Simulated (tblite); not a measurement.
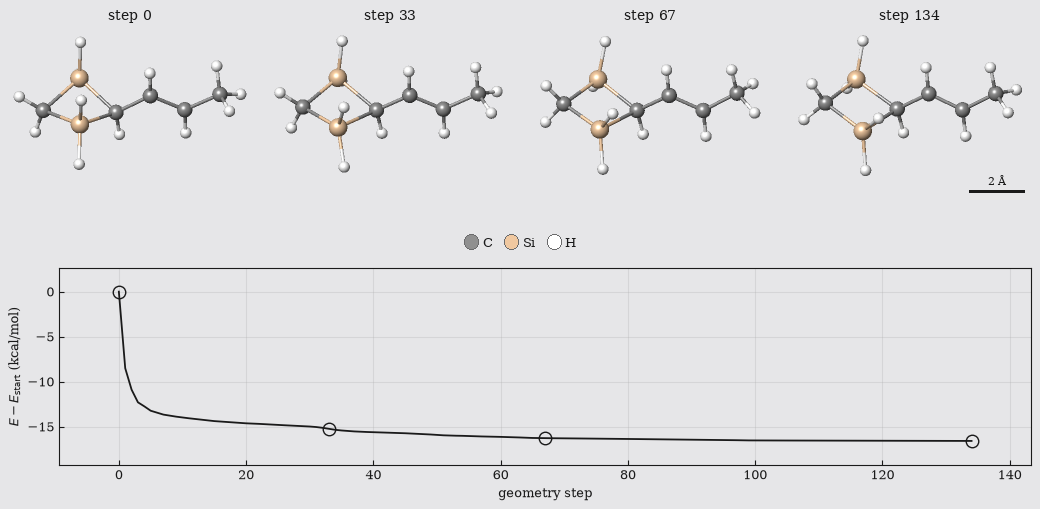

Frames of a relaxation of C5H12Si2 (charge +1, multiplicity 2), marked on the history of the run. The picture is a ball-and-stick view, seen from a free direction.

Theory: GFN2-xTB geometry optimisation, gas phase in tblite. 

> Describe the path.

An H atom moves most after the best rigid fit: 0.91 Å. By element the largest moves are H 0.91 Å, C 0.44 Å, Si 0.31 Å. Among the contacts that change: C–Si 1.932 → 2.161 Å, C–C 1.490 → 1.418 Å, C–C 1.435 → 1.365 Å, C–C 1.506 → 1.467 Å. Bond angles that change, for instance: Si–C–Si 85.4° → 96.8°, C–Si–H 112.9° → 102.6°, C–Si–H 113.2° → 121.3°. Among other motions, torsion angles change about C–C by about 25°, C–C by about 20°. The energy falls by 16.6 kcal/mol in 134 geometry steps. From step 0 to 33: an H atom moves most (0.31 Å), energy −15.2 kcal/mol. From step 33 to 67: an H atom moves most (0.42 Å), energy −1.03 kcal/mol. From step 67 to 134: an H atom moves most (0.40 Å), energy −0.31 kcal/mol.

Run time: the GFN2-xTB geometry optimisation behind this (19 atoms in its input) took 1.8 s (wall time) on one thread of Arm Neoverse N1, with a peak memory of 0.18 GiB. The host was shared with other jobs, which can slow a run.
